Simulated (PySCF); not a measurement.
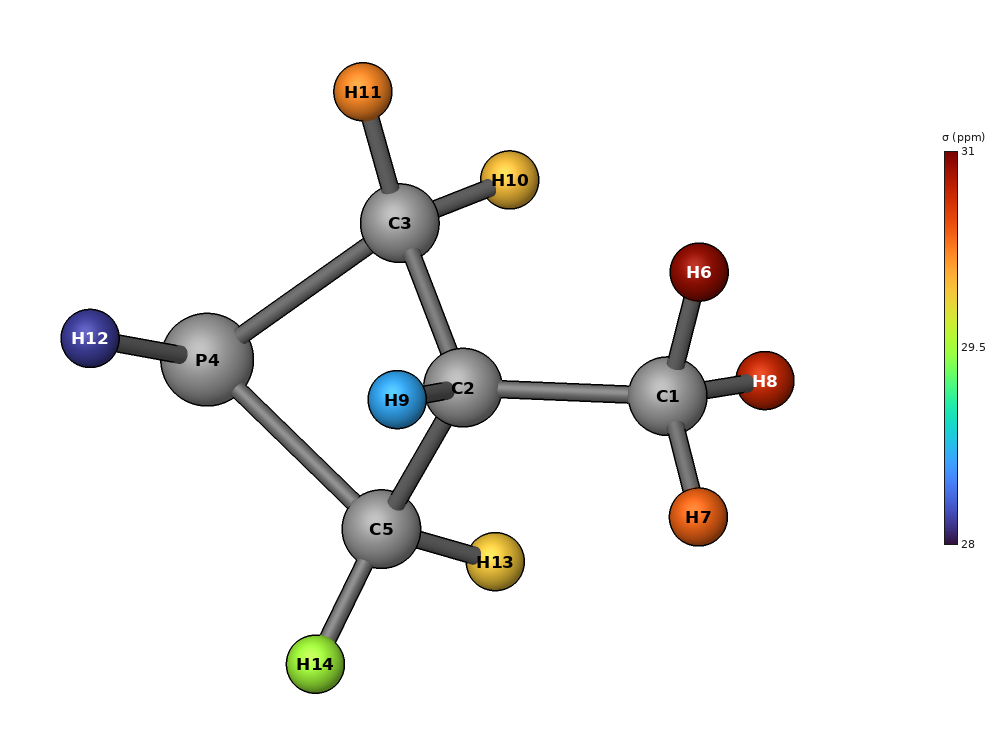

Atoms are coloured by their isotropic NMR shieldings (H only, the others grey). Geometry: a distorted geometry made from a computed GFN2-xTB structure, not a minimum. Level of theory: GIAO PBE0/pcSseg-1 NMR shielding, non-relativistic, gas phase (PySCF 2.14.0).

Which H atom is the most shielded (lowest chemical shift)?

Answer. H6 (30.89 ppm).

Which H atom is the least shielded (highest chemical shift)?

Answer. H12 (28.19 ppm).

How wide is the range of H shifts?

Answer. 2.70 ppm.

List the isotropic NMR shieldings of the H atoms.

| atom | σ (ppm) |
| --- | --- |
| H6 | 30.89 |
| H7 | 30.34 |
| H8 | 30.67 |
| H9 | 28.68 |
| H10 | 29.98 |
| H11 | 30.21 |
| H12 | 28.19 |
| H13 | 29.93 |
| H14 | 29.51 |

Time and hardware: the PBE0/pcSseg-1 NMR shielding run behind this (14 atoms in its input) took 52 s of wall time on one thread (processor not recorded).
